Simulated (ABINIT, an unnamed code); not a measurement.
# PbO (F-43m): zone-centre phonons, part 2 of 2

Aim: the zone-centre modes of PbO (F-43m).

ABINIT 10.8.3; DFT LDA, scalar-relativistic, plane waves, PseudoDojo norm-conserving pseudopotentials.

So far. Step 3 (Ground state): The cell stands at -0.45 GPa: the relaxation ran with a smoothed and higher cutoff and on another k mesh. Step 4 (Zone-centre response): The acoustic modes at Γ come out as far as 1.7 cm⁻¹ from zero, where they should vanish, a small numerical error. The relaxed cell has a = 5.515 Å (conventional setting).

The structure was built from a prototype and need not be the compound's stable phase.

### 5. Zone-centre analysis

anaddb reads the merged derivatives and imposes the acoustic sum rule.

anaddb.abi reads:

```
ddb_filepath "gamma_DDB"
output_file "anaddb.abo"
outdata_prefix "anaddb"
asr 1
chneut 1
enunit 2
eivec 1
nph1l 1
qph1l 0.0 0.0 0.0 1.0
```

mrgddb.in reads:

```
gamma_DDB
merged
2
dfpt_gammao_DDB
gso_DDB
```

Started as:

```console
mrgddb < mrgddb.in > mrgddb.log
OMP_NUM_THREADS=1 anaddb anaddb.abi > anaddb.log
```

anaddb.abo, the main output file:

```text
-outvars_anaddb: echo values of input variables ----------------------

 Miscellaneous information :
      enunit         2
       eivec         1
         asr         1
 First list of wavevector (reduced coord.) :
       nph1l         1
       qph1l
                     0.00000000E+00  0.00000000E+00  0.00000000E+00    1.000E+00

================================================================================

 read the DDB information and perform some checks

  ==== Info on the Cryst% object ====
 Real(R)+Recip(G) space primitive vectors, cartesian coordinates (Bohr,Bohr^-1):
 R(1)=  0.0000000  5.2113891  5.2113891  G(1)= -0.0959437  0.0959437  0.0959437
 R(2)=  5.2113891  0.0000000  5.2113891  G(2)=  0.0959437 -0.0959437  0.0959437
 R(3)=  5.2113891  5.2113891  0.0000000  G(3)=  0.0959437  0.0959437 -0.0959437
 Unit cell volume ucvol=  2.8306781E+02 bohr^3
 Angles (23,13,12)=  6.00000000E+01  6.00000000E+01  6.00000000E+01 degrees
 Time-reversal symmetry is present
 Reduced atomic positions [iatom, xred, symbol]:
    1)    0.0000000  0.0000000  0.0000000  Pb
    2)    0.2500000  0.2500000  0.2500000   O

 DDB file with 3 blocks has been read.

================================================================================

 Treat the first list of vectors

  Phonon wavevector (reduced coordinates) :  0.00000  0.00000  0.00000
 Phonon energies in Hartree :
   0.000000E+00  0.000000E+00  0.000000E+00  1.226270E-03  1.226270E-03
   1.226270E-03
 Phonon energies in meV     :
-  0.000000E+00  0.000000E+00  0.000000E+00  3.336850E+01  3.336850E+01
-  3.336850E+01
 Phonon frequencies in cm-1    :
-  0.000000E+00  0.000000E+00  0.000000E+00  2.691351E+02  2.691351E+02
-  2.691351E+02
 Phonon frequencies in Thz     :
-  0.000000E+00  0.000000E+00  0.000000E+00  8.068467E+00  8.068467E+00
-  8.068467E+00
 Phonon energies in Kelvin  :
-  0.000000E+00  0.000000E+00  0.000000E+00  3.872254E+02  3.872254E+02
-  3.872254E+02

 Eigendisplacements
 (will be given, for each mode : in cartesian coordinates
   for each atom the real part of the displacement vector,
   then the imaginary part of the displacement vector - absolute values smaller than 1.0d-7 are set to zero)
  Mode number    1   Energy    0.000000E+00
 Attention : low frequency mode.
   (Could be unstable or acoustic mode)
-  1  0.00000000E+00  0.00000000E+00  1.56773789E-03
-     0.00000000E+00  0.00000000E+00  0.00000000E+00
-  2  0.00000000E+00  0.00000000E+00  1.56773708E-03
-     0.00000000E+00  0.00000000E+00  0.00000000E+00
  Mode number    2   Energy    0.000000E+00
 Attention : low frequency mode.
   (Could be unstable or acoustic mode)
-  1  0.00000000E+00 -1.56773789E-03  0.00000000E+00
-     0.00000000E+00  0.00000000E+00  0.00000000E+00
-  2  0.00000000E+00 -1.56773708E-03  0.00000000E+00
-     0.00000000E+00  0.00000000E+00  0.00000000E+00
  Mode number    3   Energy    0.000000E+00
 Attention : low frequency mode.
   (Could be unstable or acoustic mode)
-  1  1.56773789E-03  0.00000000E+00  0.00000000E+00
-     0.00000000E+00  0.00000000E+00  0.00000000E+00
-  2  1.56773708E-03  0.00000000E+00  0.00000000E+00
-     0.00000000E+00  0.00000000E+00  0.00000000E+00
  Mode number    4   Energy    1.226270E-03
-  1  0.00000000E+00  0.00000000E+00  4.35642460E-04
-     0.00000000E+00  0.00000000E+00  0.00000000E+00
-  2  0.00000000E+00  0.00000000E+00 -5.64178434E-03
-     0.00000000E+00  0.00000000E+00  0.00000000E+00
  Mode number    5   Energy    1.226270E-03
-  1  0.00000000E+00  4.35642460E-04  0.00000000E+00
-     0.00000000E+00  0.00000000E+00  0.00000000E+00
-  2 -2.47259991E-07 -5.64178434E-03  0.00000000E+00
-     0.00000000E+00  0.00000000E+00  0.00000000E+00
  Mode number    6   Energy    1.226270E-03
-  1  4.35642460E-04  0.00000000E+00  0.00000000E+00
-     0.00000000E+00  0.00000000E+00  0.00000000E+00
-  2 -5.64178434E-03  2.47259991E-07  0.00000000E+00
-     0.00000000E+00  0.00000000E+00  0.00000000E+00

 Analysis of degeneracies and characters (maximum tolerance=1.00E-06 a.u.)
 For each vibration mode, or group of modes if degenerate,
 the characters are given for each symmetry operation (see the list in the log file).
 Symmetry characters of vibration mode #   1
       degenerate with vibration modes #   2 to    3
  3.0 -1.0 -1.0 -1.0  1.0 -1.0  1.0 -1.0 -0.0  0.0 -0.0  0.0  1.0 -1.0 -1.0  1.0
  0.0 -0.0 -0.0  0.0  1.0  1.0 -1.0 -1.0
 Symmetry characters of vibration mode #   4
       degenerate with vibration modes #   5 to    6
  3.0 -1.0 -1.0 -1.0  1.0 -1.0  1.0 -1.0  0.0 -0.0  0.0 -0.0  1.0 -1.0 -1.0  1.0
  0.0  0.0 -0.0 -0.0  1.0  1.0 -1.0 -1.0
-
```

Read from the output:

```yaml
highest_optical_zone_centre_mode_no_lo_to_term: 269.1 cm⁻¹
lowest_optical_zone_centre_mode: 269.1 cm⁻¹
```

No LO-TO term; unit eigenvectors of the mass-weighted matrix, from anaddb's displacements. Modes at Γ, with each element's share of the kinetic energy:

```tsv
mode	frequency (cm⁻¹)	symmetry	Pb %	O %
1	0.0	acoustic	93	7
2	0.0	acoustic	93	7
3	0.0	acoustic	93	7
4	269.1	T2	7	93
5	269.1	T2	7	93
6	269.1	T2	7	93
```

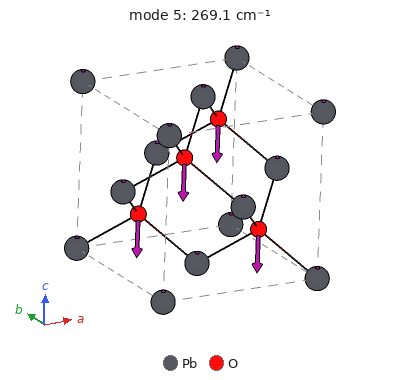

Displacement patterns of mode 5 at Γ; arrows are exaggerated. Bonds to atoms that aren't drawn are left out. Some periodic images of atoms are drawn too.

The rule moves no optical mode by more than 0.1 cm⁻¹.

### 6. Sum rules set otherwise (asr 0)

Without the rule the raw error of the acoustic modes shows.

Changes to anaddb.abi since step 5:

```diff
@@ -3,4 +3,4 @@
 outdata_prefix "anaddb"
-asr 1
-chneut 1
+asr 0
+chneut 0
 enunit 2
```

mrgddb.in is that of step 5.

anaddb.abo, the main output file:

```text
-outvars_anaddb: echo values of input variables ----------------------

 Miscellaneous information :
      enunit         2
       eivec         1
      chneut         0
 First list of wavevector (reduced coord.) :
       nph1l         1
       qph1l
                     0.00000000E+00  0.00000000E+00  0.00000000E+00    1.000E+00

================================================================================

 read the DDB information and perform some checks

  ==== Info on the Cryst% object ====
 Real(R)+Recip(G) space primitive vectors, cartesian coordinates (Bohr,Bohr^-1):
 R(1)=  0.0000000  5.2113891  5.2113891  G(1)= -0.0959437  0.0959437  0.0959437
 R(2)=  5.2113891  0.0000000  5.2113891  G(2)=  0.0959437 -0.0959437  0.0959437
 R(3)=  5.2113891  5.2113891  0.0000000  G(3)=  0.0959437  0.0959437 -0.0959437
 Unit cell volume ucvol=  2.8306781E+02 bohr^3
 Angles (23,13,12)=  6.00000000E+01  6.00000000E+01  6.00000000E+01 degrees
 Time-reversal symmetry is present
 Reduced atomic positions [iatom, xred, symbol]:
    1)    0.0000000  0.0000000  0.0000000  Pb
    2)    0.2500000  0.2500000  0.2500000   O

 DDB file with 3 blocks has been read.

================================================================================

 Treat the first list of vectors

  Phonon wavevector (reduced coordinates) :  0.00000  0.00000  0.00000
 Phonon energies in Hartree :
   7.927272E-06  7.927272E-06  7.927272E-06  1.226428E-03  1.226428E-03
   1.226428E-03
 Phonon energies in meV     :
-  2.157121E-01  2.157121E-01  2.157121E-01  3.337281E+01  3.337281E+01
-  3.337281E+01
 Phonon frequencies in cm-1    :
-  1.739835E+00  1.739835E+00  1.739835E+00  2.691698E+02  2.691698E+02
-  2.691698E+02
 Phonon frequencies in Thz     :
-  5.215894E-02  5.215894E-02  5.215894E-02  8.069509E+00  8.069509E+00
-  8.069509E+00
 Phonon energies in Kelvin  :
-  2.503234E+00  2.503234E+00  2.503235E+00  3.872753E+02  3.872753E+02
-  3.872753E+02

 Eigendisplacements
 (will be given, for each mode : in cartesian coordinates
   for each atom the real part of the displacement vector,
   then the imaginary part of the displacement vector - absolute values smaller than 1.0d-7 are set to zero)
  Mode number    1   Energy    7.927272E-06
 Attention : low frequency mode.
   (Could be unstable or acoustic mode)
-  1  0.00000000E+00  0.00000000E+00  1.56776627E-03
-     0.00000000E+00  0.00000000E+00  0.00000000E+00
-  2  0.00000000E+00  0.00000000E+00  1.56736946E-03
-     0.00000000E+00  0.00000000E+00  0.00000000E+00
  Mode number    2   Energy    7.927272E-06
 Attention : low frequency mode.
   (Could be unstable or acoustic mode)
-  1  0.00000000E+00 -1.56776627E-03  0.00000000E+00
-     0.00000000E+00  0.00000000E+00  0.00000000E+00
-  2  0.00000000E+00 -1.56736946E-03  0.00000000E+00
-     0.00000000E+00  0.00000000E+00  0.00000000E+00
  Mode number    3   Energy    7.927272E-06
 Attention : low frequency mode.
   (Could be unstable or acoustic mode)
-  1  1.56776627E-03  0.00000000E+00  0.00000000E+00
-     0.00000000E+00  0.00000000E+00  0.00000000E+00
-  2  1.56736946E-03  0.00000000E+00  0.00000000E+00
-     0.00000000E+00  0.00000000E+00  0.00000000E+00
  Mode number    4   Energy    1.226428E-03
-  1  0.00000000E+00  0.00000000E+00  4.35540307E-04
-     0.00000000E+00  0.00000000E+00  0.00000000E+00
-  2 -1.97703083E-07 -4.45424013E-07 -5.64188646E-03
-     0.00000000E+00  0.00000000E+00  0.00000000E+00
  Mode number    5   Energy    1.226428E-03
-  1  0.00000000E+00  4.35540307E-04  0.00000000E+00
-     0.00000000E+00  0.00000000E+00  0.00000000E+00
-  2 -1.23442173E-07 -5.64188646E-03  4.45428339E-07
-     0.00000000E+00  0.00000000E+00  0.00000000E+00
  Mode number    6   Energy    1.226428E-03
-  1  4.35540308E-04  0.00000000E+00  0.00000000E+00
-     0.00000000E+00  0.00000000E+00  0.00000000E+00
-  2 -5.64188648E-03  1.23457782E-07  1.97693336E-07
-     0.00000000E+00  0.00000000E+00  0.00000000E+00

 Analysis of degeneracies and characters (maximum tolerance=1.00E-06 a.u.)
 For each vibration mode, or group of modes if degenerate,
 the characters are given for each symmetry operation (see the list in the log file).
 Symmetry characters of vibration mode #   1
       degenerate with vibration modes #   2 to    3
  3.0 -1.0 -1.0 -1.0  1.0 -1.0  1.0 -1.0  0.0 -0.0  0.0 -0.0  1.0 -1.0 -1.0  1.0
  0.0  0.0 -0.0  0.0  1.0  1.0 -1.0 -1.0
 Symmetry characters of vibration mode #   4
       degenerate with vibration modes #   5 to    6
  3.0 -1.0 -1.0 -1.0  1.0 -1.0  1.0 -1.0 -0.0  0.0 -0.0  0.0  1.0 -1.0 -1.0  1.0
 -0.0  0.0  0.0  0.0  1.0  1.0 -1.0 -1.0
-
```

This step gave:

```
highest optical zone-centre mode (no LO-TO term) : 269.2 cm⁻¹
lowest optical zone-centre mode                  : 269.2 cm⁻¹
```

Zone-centre frequencies as printed; negative means imaginary. Modes:

```tsv
mode	frequency (cm⁻¹)
1	1.74
2	1.74
3	1.74
4	269.2
5	269.2
6	269.2
```

### 7. Summary of results

- space group after relaxation: F-43m
- volume per atom: 21.0 Å³
- gap on the k-mesh: 0.229 eV
- highest optical zone-centre mode (no LO-TO term): 269.1 cm⁻¹
- imaginary optical modes at the zone centre (no q mesh in this session): none

**Reading.** At the LDA level the optical modes of PbO (F-43m) at the zone centre lie at 269 cm⁻¹. The base run prints -0.45 GPa, mostly the error of a finite basis; the relaxation, with a smoothed and higher cutoff, had brought the cell to rest. A gap of 0.23 eV stands on the final mesh although smearing was kept, so ε∞, Born charges and the LO-TO term are missing. These are harmonic frequencies at zero temperature: anharmonic shifts and linewidths and thermal expansion are left out. Spin-orbit coupling is left out, which can matter for the heavy elements here. The structure is a hypothetical one, built on a prototype.

[Host names and launcher messages were left out of these logs when they were recorded.]

[Logs are printed without paths, hosts, clocks, repeated set-up lines and the standing remarks that a program may print on its own settings, such as how far it seeks lower states.]

[Hosts, paths, dates, database ids (printed as entryN), source tags and the programs' standing remarks are cut or masked in the printed files.]
